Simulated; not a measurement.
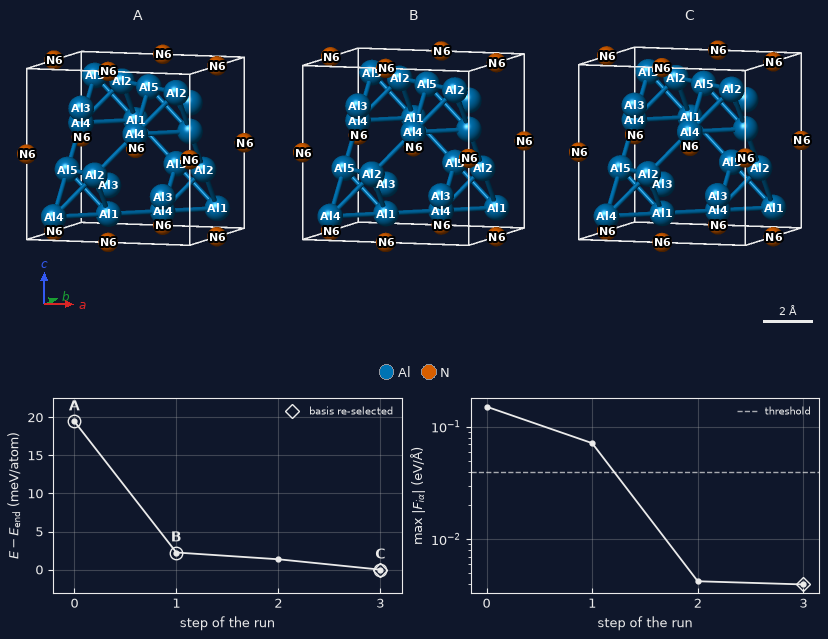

Frames of a relaxation of a crystal of Al₅N (a generated structure, set up in F-43m) (coarse preliminary run), marked on the history of the run. A ball-and-stick model of the conventional cell (4 times the calculation's cell), seen slightly off an axis. Lengths and directions refer to the drawn axes.

Method: DFT PBE, scalar-relativistic, plane waves, PAW.

Input
```yaml
crystal:
  lattice:
    - [0.0, 3.56670202, 3.56670202]
    - [3.56670202, 0.0, 3.56670202]
    - [3.56670202, 3.56670202, 0.0]
  atoms:
    - { symbol: Al, position: [0.37197143, 0.87600952, 0.87600952] }
    - { symbol: Al, position: [0.87600952, 0.87600952, 0.87600952] }
    - { symbol: Al, position: [0.25, 0.25, 0.25] }
    - { symbol: Al, position: [0.87600952, 0.87600952, 0.37197143] }
    - { symbol: Al, position: [0.87600952, 0.37197143, 0.87600952] }
    - { symbol: "N", position: [0.5, 0.5, 0.5] }
basis:
  ecutwfc: 420
kpoints:
  mp_grid: { grid: [4, 4, 4] }
hamiltonian:
  xc: pbe
scf:
  occupations: { method: gaussian, width: 0.1 }
  lower_state_search: "off"
output:
  forces: true
  stress: true
  eigenvalues: true
relax:
  adjacent_minimum: "off"
  f_tol: 0.04
  max_steps: 70
  cell: { stress_tol: 0.4 }
```

Command:
```bash
dft run input.yaml --threads 1 --pin off --max-ram 2560MiB --backend cpu --events-out ev --progress --plain --runs-dir out
```

Describe the path.

Over 2 accepted moves (3 points after the start) the energy falls by 19.5 meV per atom. Largest force component: 0.15 eV/Å at the start, 0.004 eV/Å at the end. Pressure: 5.82 GPa at the start and 0.27 GPa at the end. At 1 point the geometry stayed and the basis and grid were re-selected for the new cell (energy shift of 1.4 meV per atom at most each time). The largest moves relative to the cell, 0.007 Å, are those of Al1, Al2, Al4 and Al5. Al2 goes along [−1 1 −1]. N stays in place. Cell: a = b = c 7.133 → 7.295 Å (+2.3 %). Volume +7.0 %. Some distances before and after: Al1–Al2 2.502 → 2.570 Å, Al1–Al2 (another image) 2.542 → 2.588 Å. The space group stays F-43m (No. 216). The run took 7.3 s on 1 thread of Intel(R) Xeon(R) Processor @ 2.70GHz, with other jobs on the host, peak memory 0.34 GiB. Energy changes below include the shifts from bases selected anew. From step 0 to 1: volume +5.5 %, energy −17.2 meV per atom. From step 1 to 3: volume +1.4 %, energy −2.2 meV per atom.

```json
{"step": "0", "E − E(0), meV/atom": "0.00", "largest force component, eV/Å": "0.1509", "pressure, GPa": "5.82", "volume, Å³/atom": "15.124", "note": ""}
{"step": "1", "E − E(0), meV/atom": "-17.21", "largest force component, eV/Å": "0.0715", "pressure, GPa": "1.18", "volume, Å³/atom": "15.953", "note": ""}
{"step": "2", "E − E(0), meV/atom": "-18.10", "largest force component, eV/Å": "0.0042", "pressure, GPa": "0.14", "volume, Å³/atom": "16.177", "note": ""}
{"step": "3", "E − E(0), meV/atom": "-19.46", "largest force component, eV/Å": "0.0040", "pressure, GPa": "0.27", "volume, Å³/atom": "16.177", "note": "same geometry, new basis"}
```
